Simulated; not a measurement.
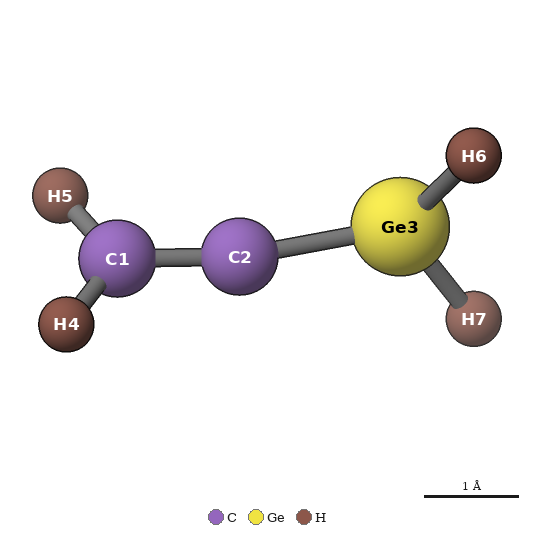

The view is orthographic, and the bar gives the scale. Computed geometry: PBE0-D4/def2-TZVP optimisation. No frequency run is at hand to confirm it as a minimum.

Reconstruct the coordinates (Å) as seen: x to the right, y up, z towards the viewer, origin at the mean of the atomic positions.

```xyz
7
C2H4Ge
C   -1.54  -0.11   0.10
C   -0.24  -0.09   0.08
Ge   1.48   0.23  -0.21
H   -2.08  -0.81   0.73
H   -2.15   0.56  -0.50
H    2.26   0.99   0.86
H    2.26  -0.75  -1.07
```

Run time: the PBE0-D4/def2-TZVP run behind this (7 atoms in its input) took 21 s of wall time on 2 threads of Arm Neoverse V1. The host was shared, so the time is rough. The program was a development build.
